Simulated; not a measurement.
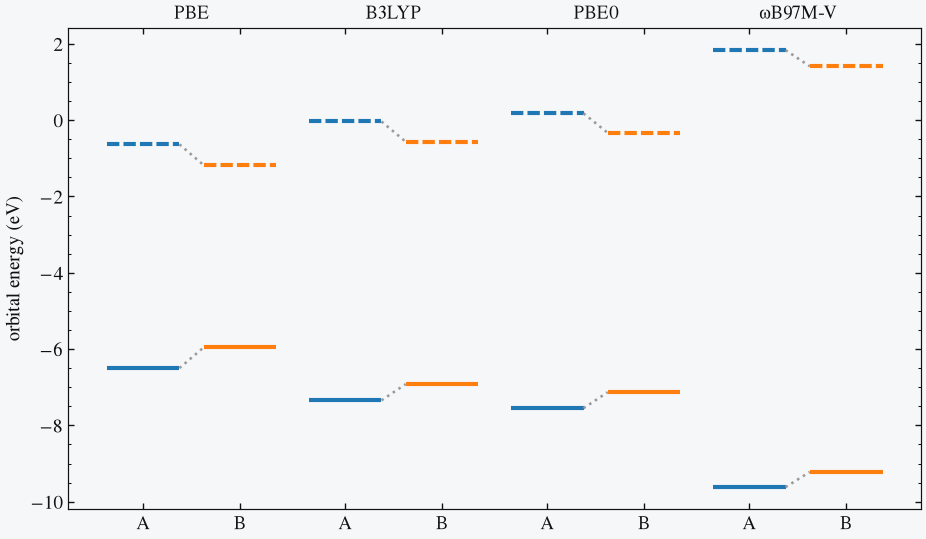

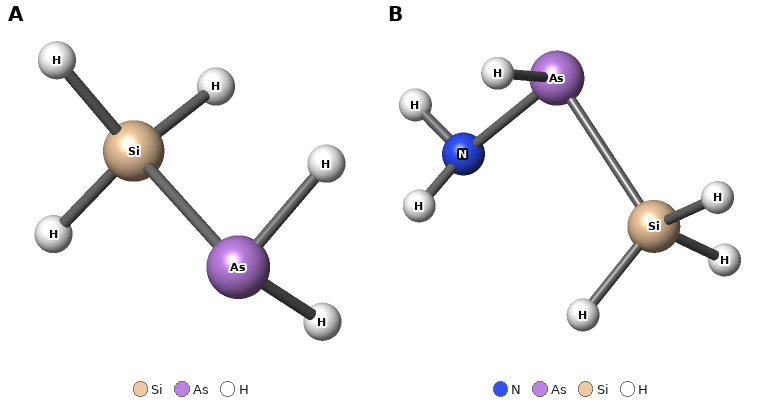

One change: A, SiAsH₅ (SMILES [SiH3][AsH2]), becomes B, SiAsNH₆ (SMILES N[AsH][SiH3]). H on As is replaced by NH₂. HOMO (solid) and LUMO (dashed) computed in def2-TZVPP at PBE0-D4/def2-TZVP geometries, both minima by their frequencies, gas phase. Empty levels above zero depend strongly on the basis.

What does the change do to HOMO and LUMO?

PBE: the HOMO rises by 0.54 eV, the LUMO falls by 0.54 eV, and the separation goes from 5.86 to 4.78 eV. B3LYP: the HOMO rises by 0.43 eV, the LUMO falls by 0.53 eV, and the separation goes from 7.31 to 6.35 eV. PBE0: the HOMO rises by 0.42 eV, the LUMO falls by 0.51 eV, and the separation goes from 7.73 to 6.79 eV. ωB97M-V: the HOMO rises by 0.40 eV, the LUMO falls by 0.42 eV, and the separation goes from 11.45 to 10.63 eV.

Do the functionals agree on the effect?

They agree on the direction for both levels; the HOMO shift lies between 0.40 and 0.54 eV and the LUMO shift between −0.54 and −0.42 eV, while the separations themselves differ by up to 5.9 eV between functionals.
